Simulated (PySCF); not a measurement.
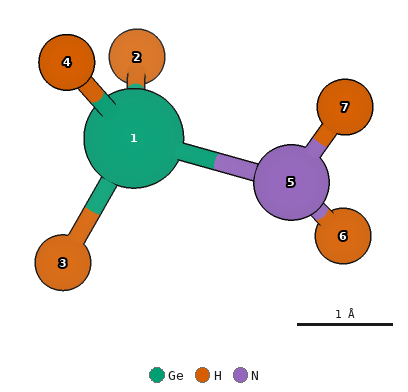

The input geometry (ball-and-stick view, seen at a tilt; atoms are numbered from 1 in the order of the input). Sticks mark near contacts. Bond lengths as drawn: Ge–H 1.54 to 1.55 Å, Ge–N 1.84 Å and H–N 1.01 Å.

Frequency calculation, with input and output: GeNH₅

System: GeNH₅.
Method: RKS PBE0-D4/def2-TZVP, density fitting (PySCF 2.14.0).

The geometry comes from this level: PBE0-D4/def2-TZVP.

## The input
```python
import json, numpy as np
from pyscf import gto, scf, dft, mp, cc
EV, BOHR = 27.211386245988, 0.529177210903
mol = gto.M(atom="""
Ge -0.379197 -0.192629 -1.298919
H -0.369770 -1.149496 -2.515602
H -1.834169 0.042160 -0.865978
H 0.297052 1.126522 -1.701514
N 0.523128 -0.826700 0.177537
H 0.136760 -1.682941 0.551837
H 1.510547 -0.973242 0.016356
""", basis="def2-tzvp", charge=0, spin=0, max_memory=8670, verbose=0)
def mean_field(mol, dm=None):
    mf = dft.RKS(mol, xc="pbe0").density_fit()
    mf.conv_tol = 1e-9; mf.grids.level = 4
    mf.kernel(dm0=dm)
    if not mf.converged: mf = mf.newton().run(mf.mo_coeff, mf.mo_occ)
    assert mf.converged
    return mf
def d4(mol):
    from pyscf.dispersion.dftd4 import DFTD4Dispersion
    real = gto.M(atom=[(mol.atom_pure_symbol(i), mol.atom_coord(i)) for i in range(7)], unit='B', charge=mol.charge, spin=None, basis='def2-svp', verbose=0)
    r = DFTD4Dispersion(real, xc="pbe0", atm=True).get_dispersion(grad=True); return r["energy"], r["gradient"]
def energy_and_gradient(mol, dm=None):
    mf = mean_field(mol, dm); e, g = d4(mol)
    return mf, (mf.e_tot + e) * EV, (mf.nuc_grad_method().kernel()[:7] + g) * EV / BOHR
out = {}
from pyscf.hessian import thermo
mf = mean_field(mol); n = mol.natm; h = mf.Hessian().kernel(); x0 = mol.atom_coords()
for i in range(n):
    for a in range(3):
        g = []
        for s in (1, -1):
            x = x0.copy(); x[i, a] += s * 0.005; g.append(d4(mol.set_geom_(x, unit='B', inplace=False))[1])
        h[i, :, a, :] += (g[0] - g[1]) / 0.01
for i in range(n): h[i, i] -= h[i].sum(0)  # translational sum rule: the analytic Hessian lacks the grid's response
w = thermo.harmonic_analysis(mol, h, imaginary_freq=False)['freq_wavenumber']; r = w[w > 0] * 1.239842e-4; T = [298.15, 498.15, 698.15, 898.15]
print("Vibrations: " + " ".join(f"{a:.2f}" for a in w) + f" cm⁻¹, zero-point energy {r.sum() / 2:.6f} eV")
A = [r.sum() / 2 + 8.617333e-5 * t * np.log(1 - np.exp(-r / 8.617333e-5 / t)).sum() for t in T]
out.update(energy=(mf.e_tot + d4(mol)[0]) * EV, converged=True, hessian=(h.transpose(0, 2, 1, 3).reshape(3 * n, -1) * EV / BOHR**2).round(5).tolist(), temperatures=T, free_energy=A)
out['s2'] = mf.spin_square()[0]; out['nelec'] = mol.nelec
print(f"Total energy {out['energy']:.6f} eV, <S^2> {out['s2']:.4f}")
json.dump(out, open("out.json", "w"), default=float)
```

Hardware: 4 threads of Arm Neoverse V1, 23 GiB of memory available, shared host.

Launched with:
```bash
OMP_NUM_THREADS=4 python run.py
```

## What the program printed
```
Vibrations: 175.45 541.42 576.21 641.61 709.77 856.73 883.22 890.02 946.49 1585.17 2099.85 2163.37 2168.09 3554.04 3645.91 cm⁻¹, zero-point energy 1.328947 eV
Total energy -58081.462089 eV, <S^2> 0.0000
```

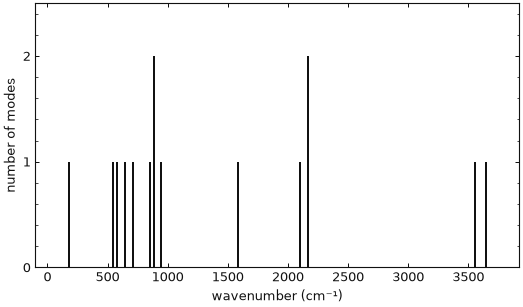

Harmonic vibrational wavenumbers from the force constants; neighbouring modes closer than 16 cm⁻¹ are counted in one stick. 15 modes from 175 to 3646 cm⁻¹, none imaginary.

## Summary

- outcome: converged
- total energy: −58081.4621 eV
- wall time: 69 s (CPU time 4.1 min)
- peak memory: 1.5 GiB
